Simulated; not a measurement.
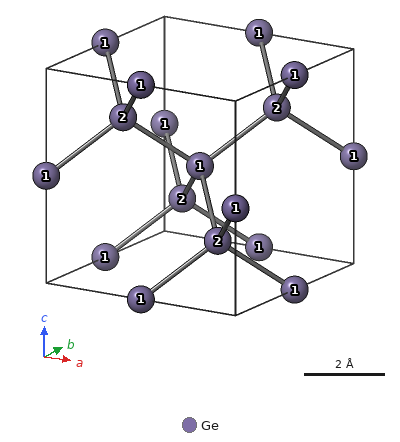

*The structure (ball-and-stick view of the cell 4 times as large as that of the calculation, set on its symmetry axes, seen at an oblique angle; atoms are numbered from 1 in the order of the input).*

Near neighbours in the crystal (not all of them lie inside the picture): Ge has 4 Ge at 2.43 Å.

**Run report: Ge, single-point calculation**

The run: single-point calculation of Ge (Fd-3m, 2 atoms in the cell). Method and program: DFT, LDA, all-electron LAPW, scalar-relativistic, no spin polarisation.

Figures and captions count atoms from 1; the log counts them from 0 in places.

The input
```yaml
crystal:
  lattice:
    - [0.0, 2.8108616229, 2.8108616229]
    - [2.8108616229, 0.0, 2.8108616229]
    - [2.8108616229, 2.8108616229, 0.0]
  atoms:
    - { symbol: Ge, position: [0.5, 0.5, 0.5] }
    - { symbol: Ge, position: [0.75, 0.75, 0.75] }
kpoints:
  mp_grid: { grid: [10, 10, 10] }
scf:
  occupations: { method: fermi_dirac, width: 0.05 }
hamiltonian:
  xc: lda
  pseudopotentials: { kind: all_electron, lapw: { basis_error: 0.0005 } }
output:
  forces: true
  stress: true
  eigenvalues: true
```

Hardware: 1 thread of Arm Neoverse V2, 128 GiB of memory available, shared host.

Command:
```bash
dft run input.yaml --threads 1 --pin off --max-ram 3072MiB --backend cpu --events-out ev --progress --plain --runs-dir out
```

Output
```
LAPW: plane waves up to 9.557 Å⁻¹, error target 5.0e-4 eV per atom; small_component_spin mean_spin; Ge in spheres of 1.217 Å, 22 of its electrons in bands, Dirac shells [] (how accurate: hamiltonian.pseudopotentials.lapw.basis_error, Limitations)
Engine: dft, aarch64-unknown-linux-gnu
Pseudopotentials: kind: all_electron
Pseudopotential: Ge, LAPW, valence charge 22, lapw/all_electron/scalar/gaussian/Ge, Koelling and Harmon's equation, gaussian nucleus
Functional definition: SPW92
  exchange = slater_x
  correlation = pw_c
Crystal: 2 atoms, lattice volume = 44.417 Å³
Basis set: ecut = 347.9694014498467 eV, 645 PW (Γ), exchange–correlation at level 2
Bands: 27, of which v1, the nominal top of the filled ones, is band 22 counted from 1 (21 counted from 0)
Symmetry: 48 space group operations
Space group: Fd-3m (ITA 227), of the structure as read, at distance tolerance 3.5e-5 Å
k-points: 47 of 1000
Non-local potential: Ge, projectors of the file, none
Initial density: superposition of atomic densities (chi_scale 0.1, normalization cell)
Initial wavefunctions: plane waves of lowest kinetic energy (no species holds an atomic orbital)
Functional: x = slater, c = lda
iter 1 solved again at ethr=1.02e-3 eV; its pass at ethr=1.00e-1 eV (dr2=4.50e-1 eV) is discarded
SCF iter   1: F=—  HF=-114074.478601 eV  |F-HF|=—  |Δ(HF+E_count)|=         —  Δρ=3.00e-2  dr2=4.51e-1  ethr=1.02e-3  ⟨swp⟩=2.0  Hψ=7836  notcnv=0
preconditioner: auto → none  [insulator: Δε(μ)=0.224 eV  Ē_g=24.398 eV  σ=0.050 eV  W_gap=0.55  n_scr=14 (ndim 8)  ℏωp=29.5 eV  f_vac=0.079  D(μ)=0.03/eV (n_scr^D=0)  ε∞_Penn≈2.5]
SCF iter   2: F=—  HF=-114074.342753 eV  |F-HF|=—  |Δ(HF+E_count)|=   1.36e-1  Δρ=1.26e-2  dr2=7.37e-2  ethr=1.02e-3  ⟨swp⟩=2.0  Hψ=3760  notcnv=0
iter 3 solved again at ethr=6.85e-7 eV; its pass at ethr=1.67e-4 eV (dr2=3.01e-4 eV) is discarded
SCF iter   3: F=—  HF=-114074.322953 eV  |F-HF|=—  |Δ(HF+E_count)|=   1.98e-2  Δρ=1.17e-3  dr2=3.05e-4  ethr=6.85e-7  ⟨swp⟩=2.9  Hψ=6460  notcnv=0
SCF iter   4: F=—  HF=-114074.319271 eV  |F-HF|=—  |Δ(HF+E_count)|=         —  Δρ=4.70e-4  dr2=5.02e-5  ethr=6.85e-7  ⟨swp⟩=3.0  Hψ=3749  notcnv=0
the basis was enlarged: its passes take 140.3 KiB over the memory plan, 1 of 1 planned eigensolver slots
SCF iter   5: F=—  HF=-114074.319238 eV  |F-HF|=—  |Δ(HF+E_count)|=   3.38e-5  Δρ=5.60e-5  dr2=8.32e-7  ethr=1.14e-7  ⟨swp⟩=2.1  Hψ=3534  notcnv=0
SCF iter   6: F=-114074.319238 eV  HF=-114074.319238 eV  |F-HF|=2.47e-10  |Δ(HF+E_count)|=   2.84e-7  Δρ=5.09e-6  dr2=7.31e-9  ethr=1.89e-9  ⟨swp⟩=2.3  Hψ=3546  notcnv=0
SCF 1 converged in 6 iterations: F = -114074.319238 eV  dr2 = 7.31e-9
SCF converged after 6 iterations
Free energy (F): -114074.319238 eV
Harris-Foulkes:  -114074.319238 eV  (|F-HF|=2.47e-10)
Internal energy: -114074.318588 eV  (E = F + TS)
E sigma→0 (E₀):  -114074.318913 eV
Entropy (-TS):   -0.000650 eV (-0.325 meV/atom)
Fermi energy:    9.975496 eV
--- Per-component energies (eV) ---
  E_band       = -2081.562408
  E_kinetic    = 116422.611166
  E_xc         = -4179.786940
  E_electrostatic = -226317.142814  (all electrons and nuclei)
  E_smearing   = -0.000650  (= −TS)
  E_closure    = 0.000000  (closes the sum)
  E_atoms      = -114063.943511  (free atoms, spherical and without spin; not in F)
  Σ components = -114074.319238   (vs F -114074.319238, Δ=0.00e0)
  Basis errors (estimates in eV, not in F): energy 2.2e-4 per atom: plane waves 2.0e-4 (1.1e-4 summed), levels above the bands 1.6e-69, relativity 4.1e-9, radial functions 2.1e-5, core shells 8.1e-11; eigenvalues (radial functions only) 2.0e-7; not estimated: angular momenta, meshes, grids; target (lapw.basis_error) 5.0e-4; muffin-tin radii Ge 1.217 Å
--- Forces (eV/Å), atoms counted from 1 ---
  atom   1  Ge    -0.00000000    -0.00000000    -0.00000000
  atom   2  Ge     0.00000000     0.00000000     0.00000000
  max |Σ_I F_I| component: 1.73e-18 eV/Å
--- Stress (GPa, compression-positive) ---
        0.032684       0.000000       0.000000
        0.000000       0.032684       0.000000
        0.000000       0.000000       0.032684
  P = ⅓ Tr σ = 0.0327 GPa (0.327 kbar)
--- Band table (eV; the first three rows and the last of 47) ---
  k-point 0: bands = ["-152.9267", "-152.9239", "-100.5765", "-100.5765", "-100.5765", "-100.5668", "-100.5668", "-100.5668", "-14.9801", "-14.9801", "-14.9801", "-14.9421", "-14.9421", "-14.7199", "-14.7199", "-14.7199", "-14.7055", "-14.7055", "-3.0050", "9.9452", "9.9612", "9.9612", "9.9612", "12.4979", "12.4979", "12.4979", "16.2099"]
  k-point 1: bands = ["-152.9266", "-152.9240", "-100.5766", "-100.5766", "-100.5764", "-100.5669", "-100.5668", "-100.5668", "-14.9862", "-14.9862", "-14.9784", "-14.9337", "-14.9337", "-14.7291", "-14.7291", "-14.7220", "-14.6975", "-14.6975", "-2.8808", "8.0558", "9.7245", "9.7245", "10.9500", "12.8125", "12.8125", "13.0848", "16.8733"]
  k-point 2: bands = ["-152.9265", "-152.9241", "-100.5768", "-100.5768", "-100.5762", "-100.5672", "-100.5666", "-100.5666", "-14.9956", "-14.9956", "-14.9739", "-14.9187", "-14.9187", "-14.7417", "-14.7417", "-14.7274", "-14.6879", "-14.6879", "-2.5153", "6.0877", "9.2736", "9.2736", "10.7535", "13.3829", "13.3829", "14.6799", "17.8781"]
  k-point 46: bands = ["-152.9253", "-152.9253", "-100.5778", "-100.5778", "-100.5717", "-100.5717", "-100.5656", "-100.5656", "-15.0291", "-15.0291", "-14.8867", "-14.8867", "-14.8271", "-14.8271", "-14.7921", "-14.7921", "-14.6505", "-14.6505", "1.0384", "1.0384", "6.0211", "6.0211", "13.2941", "13.2941", "15.6925", "15.6925", "21.0340"]
```

Results in brief

| quantity | value |
| --- | --- |
| outcome | converged |
| space group (tolerance 0.01 Å) | Fd-3m (227) |
| electrons in bands (core shells apart) | 44 |
| free energy | −114074.3192 eV |
| Fermi energy | 9.975 eV |
| pressure | 0.03 GPa |
| largest force (length of the vector) | under 0.001 eV/Å |
| wall time | 15 s |
| peak memory | 0.4 GiB |
